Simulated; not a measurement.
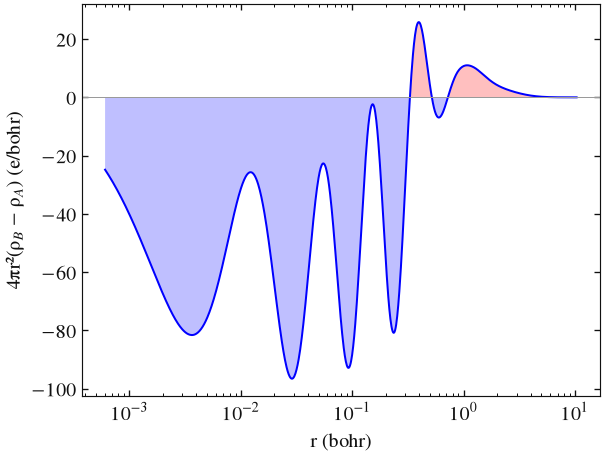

Two nuclei with the same 83 electrons, [Xe] 4f14 5d10 6s2 6p3 (high spin), were computed: Bh²⁴⁺; Bi. The calculation used the in-house radial solver at this level: scalar-relativistic Kohn-Sham, PBE, spin-polarised, spherical densities, point nucleus.

The plot shows the radial density of run B less that of run A; on the logarithmic r axis, areas aren't charges.

> Which run is A and which is B? Where does the charge move?

A is Bh²⁴⁺; B is Bi. B holds 17 electrons more than A where the difference is positive (most at r = 0.40 bohr) and 17 electrons fewer where it is negative (most at r = 0.029 bohr), with no net change. The larger nuclear charge draws every shell in.

Cost: of two timed runs behind this, the shorter needed 0.39 s of wall time and the longer 4.2 s, on one thread of Intel Xeon Platinum 8488C. The hosts were shared, so the times are rough.
